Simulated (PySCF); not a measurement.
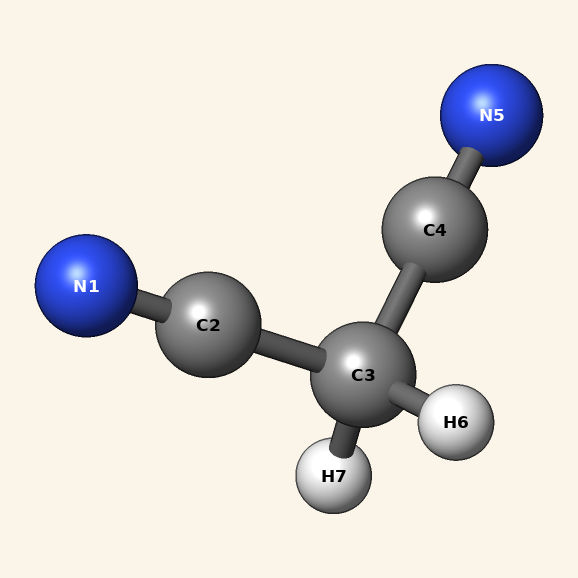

Every bond is drawn as one stick. Computed geometry: GFN2-xTB optimisation. No frequency run is at hand to confirm it as a minimum. Method: PBE0/pcSseg-1 (PySCF 2.14.0).

Question. Which bond has the highest Mayer bond order?

Answer. N1–C2 and C4–N5, 3.05, at a length of 1.141 Å.

List the Mayer bond orders of C2–C3, C3–H6, N1–C2 (one bond of each equivalent set).

| bond | Mayer order | length (Å) |
| --- | --- | --- |
| C2–C3 | 0.99 | 1.447 |
| C3–H6 | 0.90 | 1.096 |
| N1–C2 | 3.05 | 1.141 |

Timing: the PBE0/pcSseg-1 NMR shielding run behind this (7 atoms in its input) took 8 s of wall time on one thread of Intel Xeon at 2.3 GHz, with a peak memory of 0.44 GiB. The host was shared with other jobs.
